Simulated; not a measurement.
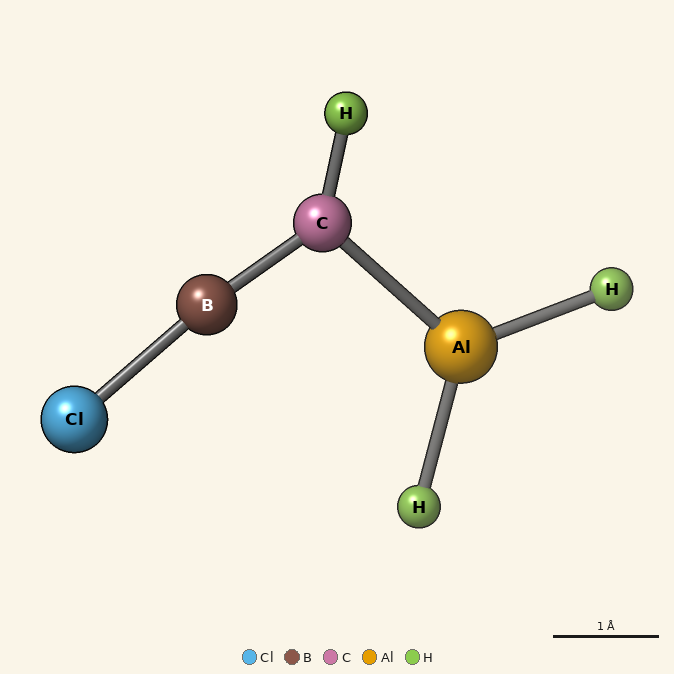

The picture shows a molecular structure as a ball-and-stick model. Every bond is drawn as one stick, whatever its order.

Computed geometry: PBE0-D4/def2-TZVP optimisation. No frequency run is at hand to confirm it as a minimum.

What does the picture show?

The molecule is CH3AlBCl. This geometry has Cs symmetry. All atoms lie on one plane. Coordination: 1 B linear; 1 C trigonal planar; 1 Al trigonal planar.

The parts below concern this one geometry. Atoms keep their numbers from picture to picture.

**Dipole moment**

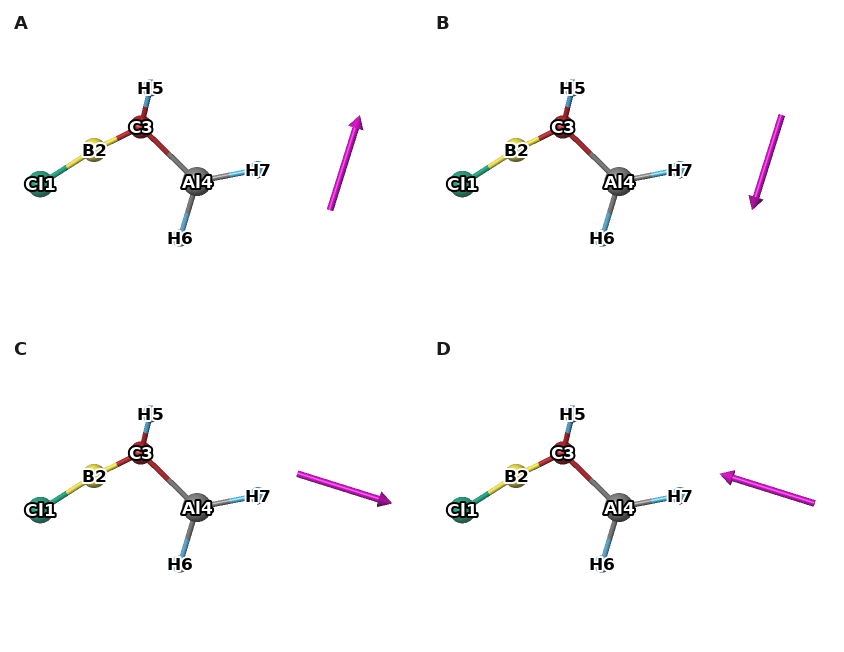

The same molecule four times, each with an arrow. No frequency run is at hand to confirm it as a minimum. Level of theory: RKS PBE0-D4/def2-TZVP.

Question: Which arrow points along the dipole moment, from the negative to the positive end?

Answer: D. The dipole moment is 1.04 D; it points from the side of H7 to the side of Cl1 (the outermost atoms at the two ends).

**Electronic properties**

No frequency run is at hand to confirm it as a minimum. Level of theory: RKS PBE0-D4/def2-TZVPP.

Question: What is the HOMO energy (Kohn–Sham orbital)?

Answer: −7.13 eV.

Question: What is the dispersion correction?

Answer: −13.1 kJ/mol.

Question: Estimate the LUMO energy (Kohn–Sham orbital).

Answer: −1.12 eV.

**Charges**

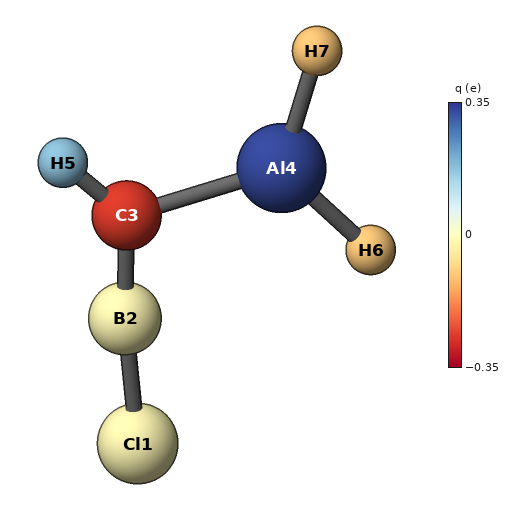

Atoms are coloured by their Mulliken charges. No frequency run is at hand to confirm it as a minimum. Level of theory: RKS PBE0-D4/def2-TZVP.

Give the Mulliken charges atom by atom.

```json
{"atom": "Cl1", "value (e)": "−0.01"}
{"atom": "B2", "value (e)": "−0.01"}
{"atom": "C3", "value (e)": "−0.26"}
{"atom": "Al4", "value (e)": "0.32"}
{"atom": "H5", "value (e)": "0.17"}
{"atom": "H6", "value (e)": "−0.10"}
{"atom": "H7", "value (e)": "−0.10"}
```

Mulliken values depend strongly on the basis set and can even reverse the polarity of a bond.

Wall time of the runs with 7 atoms in the input: PBE0-D4/def2-TZVPP, 2.8 s; PBE0-D4/def2-TZVP, 19 s. They ran on 2 threads of Arm Neoverse V1. Launch command: `dft run in.yaml --threads 2 --pin off --events-out ev --progress --plain --max-ram 4352MiB`. The times give a sense of scale, and aren't a controlled comparison. The hosts were shared with other jobs. The program was a development build.
